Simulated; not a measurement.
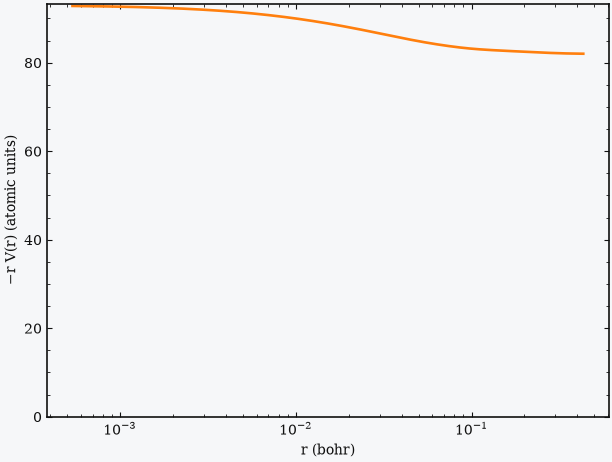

Np⁸²⁺ (Z = 93, 11 electrons) in the configuration [He] 2s2 2p5 3s2 (high spin). Level of theory: scalar-relativistic Kohn-Sham, LDA (Slater exchange, Perdew-Wang correlation), spin-polarised, spherical densities, finite nucleus. Computed with the in-house radial solver.

The plot shows the screened charge −r V(r) of the Kohn-Sham potential of spin up.

**Describe it and give its main numbers.**

Close to the nucleus it reaches 92.8, near the nuclear charge 93; inside the finite nucleus, left of the plot, it would fall to zero. It falls through 87.5, midway between the nuclear and the ionic charge, at r = 0.023 bohr, and stands at 82.04 at the end of the plot (r = 0.43 bohr); the net charge is +82. The exact potential would level off one unit above the net charge.

Run time: the run behind this took 0.08 s of wall time on one thread of Arm Neoverse V2. The host was shared with other jobs.
